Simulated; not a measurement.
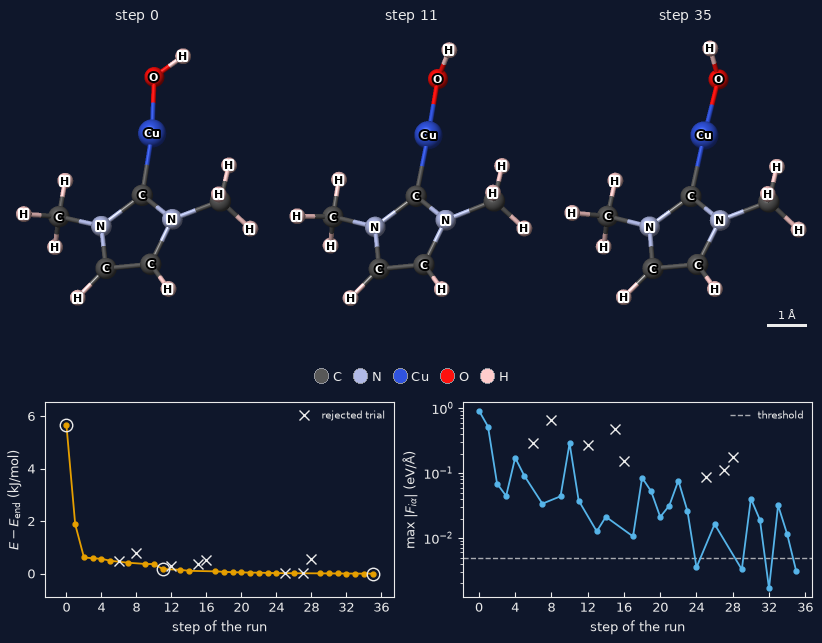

Frames of a relaxation of C₅H₉CuN₂O, marked on the history of the run. The picture is a ball-and-stick view, seen at a tilt.

The start comes from GFN2-xTB.

All numbers below come from an electronic-structure code, RKS PBE0-D4/def2-TZVP. Set-up: force threshold 0.005 eV/Å; at most 150 steps.

> Describe the path.

The atom that moves furthest after the best rigid fit is an H atom (0.60 Å). Largest moves by element: H 0.60 Å, O 0.44 Å, Cu 0.13 Å, C 0.05 Å, N 0.03 Å. Near-neighbour distances that change, for instance: Cu–O 1.736 → 1.793 Å, C–Cu 1.862 → 1.873 Å, C–N 1.436 → 1.444 Å, C–H 1.070 → 1.077 Å. Bond angles that change, for instance: C–Cu–O 173.0° → 176.2°, N–C–Cu 125.7° → 127.9°. After 27 accepted moves (35 points after the start) the energy has fallen by 5.64 kJ/mol. Largest force component: 0.92 eV/Å at the start, 0.0031 eV/Å at the end. The line search rejected the trial steps at points 6, 8, 12, 15, 16, 25, 27, 28 of the run, counted from 0. The forces were under the threshold at step 24 (counted from 0), but the run went on from there. The run took about 140 s of wall time on a shared GPU. From step 0 to 11: an H atom moves most (0.31 Å), energy −5.47 kJ/mol. From step 11 to 35: an H atom moves most (0.34 Å), energy −0.18 kJ/mol.

```
step  E − E(0), kJ/mol  largest force component, eV/Å      note
   0              0.00                         0.9174          
   1             -3.77                         0.5220          
   2             -5.03                         0.0689          
   3             -5.06                         0.0445          
   4             -5.08                         0.1725          
   5             -5.15                         0.0914          
   6             -5.15                         0.2939  rejected
   7             -5.23                         0.0338          
   8             -4.85                         0.6634  rejected
   9             -5.28                         0.0440          
  10             -5.28                         0.2888          
  11             -5.47                         0.0378          
  13             -5.50                         0.0127          
  14             -5.54                         0.0213          
  15             -5.29                         0.4820  rejected
  17             -5.56                         0.0106          
  18             -5.58                         0.0851          
  19             -5.59                         0.0524          
  21             -5.61                         0.0316          
  22             -5.61                         0.0767          
  23             -5.62                         0.0261          
  24             -5.63                         0.0035          
  26             -5.63                         0.0164          
  27             -5.62                         0.1099  rejected
  28             -5.07                         0.1787  rejected
  30             -5.64                         0.0405          
  31             -5.64                         0.0190          
  32             -5.64                         0.0017          
  34             -5.64                         0.0115          
  35             -5.64                         0.0031
```

Hardware used: one NVIDIA H100 GPU, with 4 threads of AMD EPYC 7R13. The host and GPU were shared with other jobs. The program was a development build.
